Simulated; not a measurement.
# CaI2 monolayer (1T): phonons and vibrational spectra, part 3 of 3

Aim: the vibrations of CaI2 monolayer (1T), their spectra, and whether the structure is stable.

DFT LDA, scalar-relativistic, plane waves, PAW; PAW set soft_1.

So far. Step 3 (Tight relaxation): The largest force component left is 0.26 meV/Å, within the tolerances set. Step 4 (Modes at Γ): Before it was imposed, the acoustic sum rule was missed by 8.3e-5 eV/Å² and the charge sum rule by 0.0021 e. Small misses are needed for a sound result but don't prove that mesh and cutoff are converged. The lowest optical mode is real, 71.5 cm⁻¹.

**5. The dispersion**

Stability and thermal properties need the whole zone. Linear response on a 3×3×1 q mesh gives force constants as far as a supercell of that size would, and the tensors from the zone-centre run are typed in so that the long-range dipole term is interpolated apart.

input.yaml

```yaml
crystal:
  lattice:
    - [4.3461027275, 0.0, 0.0]
    - [-2.1730513637, 3.7638353694, 0.0]
    - [0.0, 0.0, 30.4]
  atoms:
    - { symbol: Ca, position: [0.0, 0.0, 0.3289473684] }
    - { symbol: I, position: [0.3333333333, 0.6666666667, 0.3866063898] }
    - { symbol: I, position: [0.6666666667, 0.3333333333, 0.2712883471] }
  periodic: [true, true, false]
kpoints:
  mp_grid: { grid: [6, 6, 1] }
hamiltonian:
  xc: lda
  pseudopotentials: { kind: paw, paw: { folder: soft_1 }, xc_functional: pbe }
scf:
  occupations: { method: fixed }
output:
  eigenvalues: true
phonons:
  method: dfpt
  qmesh: [3, 3, 1]
  temperatures: { t_max: 1000, t_step: 50 }
  qpath:
    path:
      - [0.0, 0.0, 0.0]
      - [0.5, 0.0, 0.0]
      - [0.33333333, 0.33333333, 0.0]
      - [0.0, 0.0, 0.0]
    npoints: 10
  isolated: true
  non_analytic_term:
    high_frequency_dielectric_tensor: [[1.707, 0.0, 0.0], [0.0, 1.707, 0.0], [0.0, 0.0, 1.1702]]
    born_effective_charges:
      - { species: Ca, tensor: [[2.4215, 0.0, 0.0], [0.0, 2.4215, 0.0], [0.0, 0.0, 0.412]] }
      - { species: I, tensor: [[-1.2108, 0.0, 0.0], [0.0, -1.2108, 0.0], [0.0, 0.0, -0.206]] }
      - { species: I, tensor: [[-1.2108, 0.0, 0.0], [0.0, -1.2108, 0.0], [0.0, 0.0, -0.206]] }
    source: "zone-centre run at this cell"
```

Started as:

```bash
dft run input.yaml --threads 4 --pin off --max-ram 16384MiB --backend cpu --events-out ev --progress --plain --runs-dir out
```

Numbers of over 12 decimals in the logs are rounded to 6 here.

The log of the run:

```text
Warning: phonons: the dynamical matrix that this run interpolates holds no multipole term above the dipole-dipole one, and a site of this crystal is no centre of inversion, so its interpolated transverse optical and acoustic branches and sound speeds can stay off near Gamma, and the density of states and the thermodynamics with them. What a run solves at a wave vector of phonons.qpoints, Gamma apart, where the deck admits one, is free of this, and under fd what a larger phonons.supercell samples
[...]
Crystal: 3 atoms, lattice volume = 497.284 Å³
Basis set: ecut = 420 eV, 9779 PW (Γ), exchange–correlation on 60×60×432 points (8 copies of the dense FFT grid, shifted against one another)
Bands: 27, of which v1, the nominal top of the filled ones, is band 22 counted from 1 (21 counted from 0)
Symmetry: 12 space group operations
k-points: 7 of 36 (irreducible under 6 space group operations, time reversal used)
[...]
SCF iter  10: F=-16489.313242 eV  HF=-16489.313242 eV  |F-HF|=2.55e-11  |Δ(HF+E_count)|=  1.56e-10  Δρ=3.17e-8  dr2=3.61e-12  ethr=1.00e-12  ⟨swp⟩=31.9  Hψ=2331  notcnv=0
SCF 1 converged in 10 iterations: F = -16489.313242 eV  dr2 = 3.61e-12
[...]
NSCF: frozen V_eff on 7 k-points
[...]
DFPT response loops at q = (0, 0, 0) (fractional): preconditioner auto → none (the input reference at scf.mixing.eps_inf says where Resta's filter doesn't serve); β = 0.50; Broyden in place of MSR1
[...]
SCF converged after 10 iterations
Free energy (F): -16489.313242 eV
[...]
Internal energy: -16489.313242 eV  (E = F + TS)
E sigma→0 (E₀):  -16489.313242 eV
Fermi energy:    -6.735834 eV
[...]
--- Band table (eV; the first three rows and the last of 7) ---
  k-point 0: bands = [... 18 lower, -7.4791, -7.2935, -6.7358, -6.7358, -2.3260, -2.2468, -2.2468, -1.8807, ... 1 higher]
  k-point 1: bands = [... 18 lower, -7.5094, -7.4664, -7.1039, -6.9392, -2.5674, -1.9364, -1.9243, -1.5073, ... 1 higher]
  k-point 2: bands = [... 18 lower, -8.0435, -7.5616, -7.3105, -7.2949, -3.0154, -1.5353, -1.3870, -1.0010, ... 1 higher]
  k-point 6: bands = [... 18 lower, -8.6318, -8.0229, -7.6459, -7.6459, -1.9167, -1.7326, -1.7326, -0.6895, ... 1 higher]
--- Phonons (Γ-DFPT): 6 representative perturbations + reference (Σ response iterations 27) ---
  ASR residual: 1.430e-4 → 0.000e0 eV/Å²; symmetrization residual: 5.569e-5 eV/Å²
[...]
ASR residual per site (eV/Å²): 1.43e-4 1.08e-4 1.08e-4
  Γ frequencies (cm⁻¹): 0.00 0.00 0.00 71.48 71.48 92.07 166.94 166.94 234.77
--- Phonons (arbitrary-q DFPT): 3 irreducible q on the 3×3×1 mesh ---
  q = [0.0000, 0.0000, 0.0000] (star 1, of the zone-centre solve; hermiticity 1.59e-5, symmetrization 8.50e-11, taken by the last average 1.15e-6): -0.00 -0.00 0.00 71.48 71.48 92.07 166.94 166.94 234.77
  q = [0.0000, 0.3333, 0.0000] (star 6, 9 solved perturbations on 21 of 36 k-point pairs; hermiticity 1.53e-5, symmetrization 2.92e-10, taken by the last average 1.31e-6): 27.16 38.51 59.70 71.12 83.08 89.92 168.53 178.03 219.87
  q = [0.3333, 0.3333, 0.0000] (star 2, 6 solved perturbations in 93 linear systems a pass and spin channel, the states on 21 of 36 k-point pairs; hermiticity 1.19e-5, symmetrization 1.67e-6, taken by the last average 2.36e-6): 36.64 64.06 64.06 76.53 76.53 87.53 165.43 195.69 195.69
  sum rule: each row above includes the acoustic sum rule's correction from the zone centre's row sums; it moved no ω² by more than (0.99 cm⁻¹)²
  mesh force constants: q→R imaginary residual 0.00e0; ASR residual 1.430e-4 → 0.000e0 eV/Å²; symmetrization residual 2.665e-15 eV/Å²
  interpolated dispersion: 31 rows × 9 modes
  density of states and harmonic sums: on the 18×18×1 q-mesh, interpolated from the force constants of a 3×3×1 supercell (with the dipole–dipole term of supplied tensors)
  largest difference from the sums on the solved wave vectors: F 1.10e-1 eV, S 1.37e-4 and C_V 2.63e-5 eV/K
  zero-point energy: 0.057899 eV/cell   skipped modes (ω ≤ 0): 4, of them read as no rigid motion or as one in doubt: 1 (1.852e-2 modes/cell left out, lowest -0.64 cm⁻¹)   left out of the sums: 3.09e-3 of the cell's modes: C_V's classical limit lies that fraction below 3 k_B per atom; for a crystal, a wire or a layer, F and S can be off by more, and a phonons.interpolated_qmesh denser along its periods is the remedy for the sampling
```

Elapsed: 4.7 min, on 4 threads of Arm Neoverse N1, shared host; peak memory 1.4 GiB; 18 min of CPU time.

Numbers from this step:

```yaml
sum_rule_residual_before_enforcement: 1.43e-4 eV/Å²
lowest_frequency_on_the_path: -0.8400 cm⁻¹
highest_frequency_on_the_path_or_at_a_solved_wavevector: 234.8 cm⁻¹
lowest_mode_on_the_q_mesh_acoustic_modes_at_gamma_apart: 27.16 cm⁻¹
```

Frequencies (cm⁻¹) solved at each irreducible wavevector; negative means imaginary. Frequencies by wavevector, by row:

| q in reciprocal lattice units | star | mode 1 | mode 2 | mode 3 | mode 4 | mode 5 | mode 6 | mode 7 | mode 8 | mode 9 |
| --- | --- | --- | --- | --- | --- | --- | --- | --- | --- | --- |
| 0 0 0 | 1 | 0 | 0 | 0 | 71.5 | 71.5 | 92.1 | 166.9 | 166.9 | 234.8 |
| 0 0.3333 0 | 6 | 27.2 | 38.5 | 59.7 | 71.1 | 83.1 | 89.9 | 168.5 | 178 | 219.9 |
| 0.3333 0.3333 0 | 2 | 36.6 | 64.1 | 64.1 | 76.5 | 76.5 | 87.5 | 165.4 | 195.7 | 195.7 |

Interpolated from a 3×3×1 q mesh, with the LO-TO term (at Γ the limit along the path; where Γ stands inside the path, tables give the limit on arrival). The phonon branches at the labelled points (cm⁻¹):

| point | branch 1 | branch 2 | branch 3 | branch 4 | branch 5 | branch 6 | branch 7 | branch 8 | branch 9 |
| --- | --- | --- | --- | --- | --- | --- | --- | --- | --- |
| Γ | 0 | 0 | 0 | 72 | 72 | 92 | 167 | 167 | 235 |
| M | 38 | 45 | 69 | 71 | 79 | 93 | 163 | 166 | 227 |
| K | 37 | 64 | 64 | 76 | 76 | 88 | 165 | 196 | 196 |
| Γ | 0 | 0 | 0 | 72 | 72 | 92 | 167 | 167 | 235 |

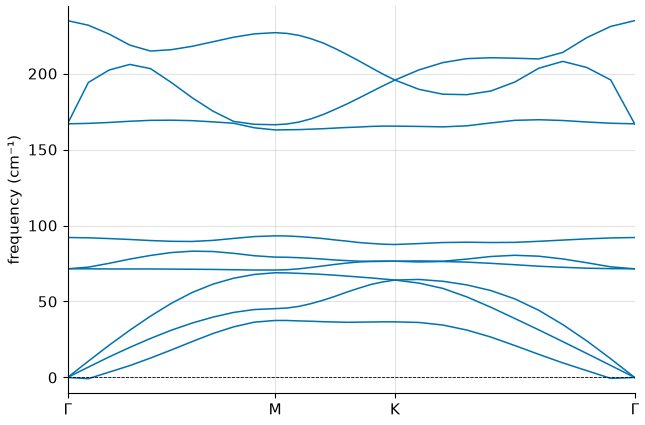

Phonon branches along the path.

The phonon density of states has structure finer than the step of the table below, so its rows give means over 10 cm⁻¹, whole bins alone (the curve runs from -1 to 235 cm⁻¹). Peaks (cm⁻¹: height): 35.0: 0.111, 65.0: 0.0900, 71.0: 0.186, 89.0: 0.272, 165.0: 0.173, 169.0: 0.211, 211.0: 0.0762.

Tetrahedra on a 18×18×1 mesh, mean over bins of 2 cm-1. Interpolated from a 3×3×1 q mesh. Phonon density of states against wavenumber; means over each step:

| wavenumber (cm⁻¹) | phonon density of states (1/cm⁻¹/cell) |
| --- | --- |
| 10 | 0.0186 |
| 20 | 0.0311 |
| 30 | 0.0589 |
| 40 | 0.0604 |
| 50 | 0.0456 |
| 60 | 0.0521 |
| 70 | 0.115 |
| 80 | 0.113 |
| 90 | 0.1000 |
| 100 | 0 |
| 110 | 0 |
| 120 | 0 |
| 130 | 0 |
| 140 | 0 |
| 150 | 0 |
| 160 | 0.0251 |
| 170 | 0.0955 |
| 180 | 0.0306 |
| 190 | 0.0249 |
| 200 | 0.0206 |
| 210 | 0.0495 |
| 220 | 0.0456 |
| 230 | 0.00814 |

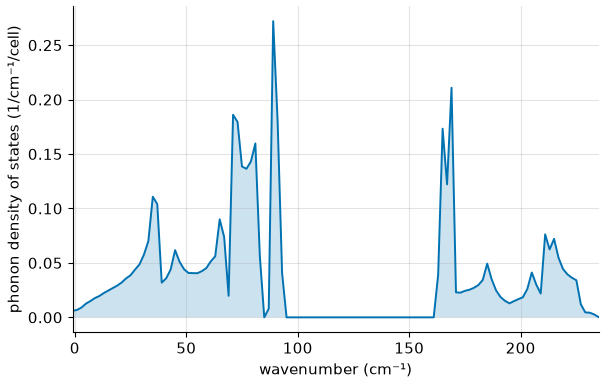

Phonon density of states against wavenumber.

The partial phonon density of states has structure finer than the step of the table below, so its rows give means over 20 cm⁻¹, whole bins alone (the curve runs from -12.8 to 252 cm⁻¹). Peaks (cm⁻¹: height): Ca 35.5: 0.0141, 168.6: 0.115, 213.5: 0.0535; I 35.5: 0.0834, 72.1: 0.165, 90.4: 0.156.

Phonopy on the run's constants, 15x15x1 mesh, Gaussian sigma 2.0 cm-1. Interpolated from a 3×3×1 q mesh. Table of partial phonon density of states by wavenumber; means over each step; values in 1/cm⁻¹/cell:

| wavenumber (cm⁻¹) | Ca | I |
| --- | --- | --- |
| 0 | 0.00108 | 0.00701 |
| 20 | 0.00417 | 0.0269 |
| 40 | 0.00822 | 0.0533 |
| 60 | 0.00415 | 0.0504 |
| 80 | 4.9e-4 | 0.120 |
| 100 | 2.9e-5 | 0.0244 |
| 120 | 0 | 0 |
| 140 | 0 | 0 |
| 160 | 0.0409 | 0.00697 |
| 180 | 0.0366 | 0.00535 |
| 200 | 0.0196 | 0.00242 |
| 220 | 0.0330 | 0.00318 |
| 240 | 0.00187 | 2.3e-4 |

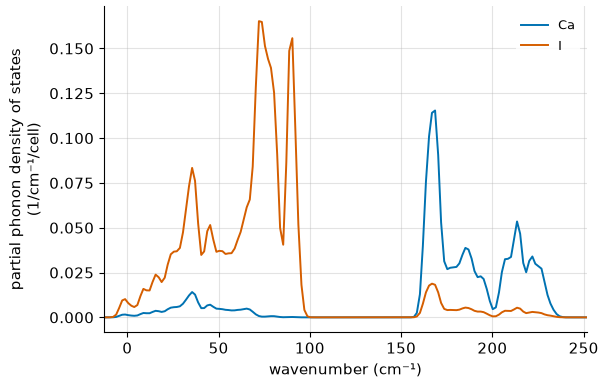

Partial phonon density of states against wavenumber.

Symmetry leaves 3 wavevectors to solve. The lowest mode among them, the acoustic zeros apart, lies at q = (0, 0.333, 0) and is real, 27.2 cm⁻¹.

**6. Isotope substitution**

An isotope changes the mass and not the force constants, so no new electronic calculation is needed; the shifts show which modes move this element.

The same force constants with the mass of Ca changed from 40.078 to 47.953 u (phonopy, no LO-TO term). Both lists are sorted by frequency; levels can cross, so a row need not hold one and the same mode. Modes under 3 cm⁻¹ are left out. Isotope shifts, by row:

| q | rank | natural mass (cm⁻¹) | changed mass (cm⁻¹) |
| --- | --- | --- | --- |
| 0 0 0 | 4 | 71.48 | 71.48 |
| 0 0 0 | 5 | 71.48 | 71.48 |
| 0 0 0 | 6 | 92.07 | 92.07 |
| 0 0 0 | 7 | 166.9 | 154.7 |
| 0 0 0 | 8 | 166.9 | 154.7 |
| 0 0 0 | 9 | 234.8 | 217.5 |
| 0 0.3333 0 | 1 | 27.15 | 26.78 |
| 0 0.3333 0 | 2 | 38.51 | 38.04 |
| 0 0.3333 0 | 3 | 59.7 | 59.21 |
| 0 0.3333 0 | 4 | 71.12 | 71.11 |
| 0 0.3333 0 | 5 | 83.08 | 83.07 |
| 0 0.3333 0 | 6 | 89.92 | 89.92 |
| 0 0.3333 0 | 7 | 168.5 | 156 |
| 0 0.3333 0 | 8 | 178 | 165 |
| 0 0.3333 0 | 9 | 219.9 | 202.7 |
| 0.3333 0.3333 0 | 1 | 36.64 | 36.08 |
| 0.3333 0.3333 0 | 2 | 64.06 | 63.49 |
| 0.3333 0.3333 0 | 3 | 64.06 | 63.49 |
| 0.3333 0.3333 0 | 4 | 76.53 | 76.53 |
| 0.3333 0.3333 0 | 5 | 76.53 | 76.53 |
| 0.3333 0.3333 0 | 6 | 87.53 | 87.53 |
| 0.3333 0.3333 0 | 7 | 165.4 | 153.6 |
| 0.3333 0.3333 0 | 8 | 195.7 | 180.5 |
| 0.3333 0.3333 0 | 9 | 195.7 | 180.5 |

A mode of this element alone would shift by -8.58 %. The highest zone-centre frequency without the field goes from 234.8 to 217.5 cm⁻¹ (-7.4 %). The product of the frequency ratios over all optical modes at Γ is 0.795; the product rule, (m/m′)^(3k/2) (M′/M)^(3/2) with k = 1 such atoms and M the mass of the cell, gives 0.795.

**7. Results**

```json
{"space group after relaxation (within 0.01 Å)": "P-3m1", "area per atom": "5.45 Å²", "gap on the k-mesh": "3.54 eV", "highest optical mode at the zone centre (no LO-TO term)": "235 cm⁻¹", "lowest optical zone-centre mode": "71.5 cm⁻¹", "largest Born charge (third of the trace)": "1.75 e", "lowest mode on the q mesh (acoustic modes at Γ apart)": "27.2 cm⁻¹", "highest frequency on the path or at a solved wavevector": "235 cm⁻¹", "imaginary modes on the 3×3×1 q mesh": "none"}
```

What this shows: The structure is a minimum as far as tested: no mode is imaginary at the 3 irreducible wavevectors of the 3×3×1 mesh, and the softest away from the acoustic zeros lies at 27 cm⁻¹. Without the field, the optical modes at Γ span 71 to 235 cm⁻¹. The highest mode in this list at Γ, 234.8 cm⁻¹, is mostly motion of Ca (86 % of the kinetic energy). The strongest infrared line is at 167 cm⁻¹. Averaged over orientations, the strongest Raman line at 532 nm and 300 K is at 72 cm⁻¹. In a sheet or slab the interpolated bending branch near Γ is rough, since the rotational sum rule isn't imposed. Dielectric tensors refer to the cell with its vacuum. Spin-orbit coupling is left out, which can matter for the heavy elements here. The PAW files were made for PBE and serve the other functionals too. The starting cell was built on a prototype and not taken from a measurement. These are harmonic frequencies at zero temperature: anharmonic shifts, linewidths and thermal expansion are left out.

[Logs are printed without paths, hosts, clocks, repeated set-up lines and the standing remarks that a program may print on its own settings, such as how far it seeks lower states.]

[Hosts, paths, dates, database ids (printed as entryN), source tags and the programs' standing remarks are cut or masked in the printed files.]
